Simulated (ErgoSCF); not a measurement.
# UPBE/6-31++G run of AlHOF (SMILES [OH][Al][F])

Aim: the energy difference between two shapes of AlHOF at UPBE/6-31++G, from 2 runs. 

The calculation is run with ErgoSCF 3.8.

7 further runs of the same task are left out: 1 that didn't finish, 6 set aside as unsound or not needed.

### Step 1. Starting point

AlHOF has 4 atoms, charge 0, and is taken as a doublet. As SMILES, `[OH][Al][F]`. Geometry: a GFN2-xTB relaxation, a rough one for these elements and not checked as a minimum.

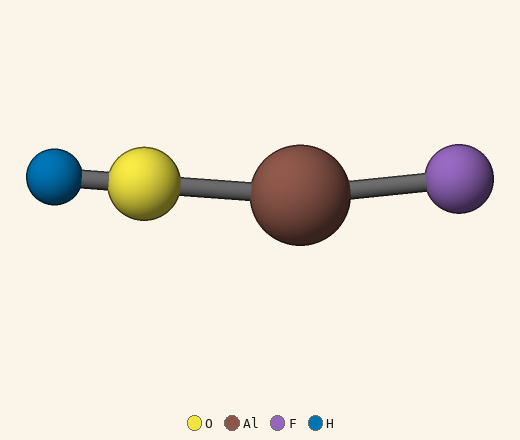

Viewed from a chosen angle; oxygen yellow, aluminium brown, fluorine purple, hydrogen blue.

### Step 2. The energy at UPBE/6-31++G

Input file run.inp:

```
# single point, AlFHO
set_nthreads("env")
scf.max_number_of_iterations = 80
spin_polarization = 1
charge = 0
use_6_d_functions = 1
basis = "6-31++G"
tmpdir = "."
XC.type = "LMG"
scf.convergence_threshold = 1e-06
scf.output_mulliken_pop = 1
scf.use_diagonalization = 1
molecule_inline Angstrom
O       -0.506270       0.699430      -0.520320
Al       0.224220      -0.460130       0.405330
F        1.206280      -1.600630       1.172170
H       -0.924230       1.361330      -1.057170
EOF
run "PBE"
```

Launch:

```console
$ ergo run.inp
```

Output:

```text
[...]
INMA  use_6_d_functions := 1
[...]
INSC Energy   1 =       -229.12556429599
[...]
INDE E_LUMO =         -0.13452019812
[...]
INSC Energy  31 =       -417.79279339028  ( diff     -0.000000000014154 )
[...]
RESC CONVERGED after  31 iterations.
RESC FINAL ENERGY:       -417.79279339028
RESC FINAL <S2> =          0.75397527586
[...]
INSC SCF: dipole_moment_x [atomic units] =      -0.48390587
INSC SCF: dipole_moment_y [atomic units] =       0.78448027
INSC SCF: dipole_moment_z [atomic units] =      -0.64087950
[...]
```

Run time: 19 s. Hardware: 1 thread of Intel Xeon at 2.50GHz (Skylake/Cascade Lake), shared host; peak memory 0.27 GiB.

### Step 3. The distorted shape at the same level

Input file input.ego:

```
set_nthreads(1)
molecule_inline Angstrom
O     -0.517236     0.703019    -0.528580
Al     0.232699    -0.470198     0.427140
F      1.225761    -1.593577     1.129367
H     -0.927999     1.357017    -1.029677
EOF
scf.output_mulliken_pop = 1
XC.type = "LMG"
scf.use_diagonalization = 1
tmpdir = "."
scf.max_number_of_iterations = 80
scf.convergence_threshold = 1e-06
use_6_d_functions = 1
basis = "6-31++G"
spin_polarization = 1
run "PBE"
```

Launch:

```console
$ ergo < input.ego
```

Output:

```text
[...]
INMA  use_6_d_functions := 1
[...]
INSC Energy   1 =       -229.11368296778
[...]
INDE E_LUMO =         -0.13478263894
[...]
INSC Energy  32 =       -417.78990536895  ( diff     -0.000000000019270 )
[...]
RESC CONVERGED after  32 iterations.
RESC FINAL ENERGY:       -417.78990536895
RESC FINAL <S2> =          0.75392348821
[...]
INSC SCF: dipole_moment_x [atomic units] =      -0.43090136
INSC SCF: dipole_moment_y [atomic units] =       0.71401492
INSC SCF: dipole_moment_z [atomic units] =      -0.56342781
[...]
```

It took 20 s on 1 thread of Intel Xeon at 2.50GHz (Skylake/Cascade Lake), shared host; peak memory 0.27 GiB.

### Step 4. Outcome

Level: UPBE/6-31++G.

| quantity | value |
| --- | --- |
| first shape: total energy | -417.79279 Eh |
| first shape: dipole moment | 2.85 D |
| first shape: ⟨S²⟩ | 0.754 |
| distorted shape: total energy | -417.78991 Eh |
| distorted shape: dipole moment | 2.56 D |
| distorted shape: ⟨S²⟩ | 0.754 |
| energy change with the atoms displaced | 0.079 eV |

With the atoms displaced the energy rises by 0.08 eV (7.6 kJ/mol). The first shape isn't relaxed at this level, so the change isn't measured from a minimum.
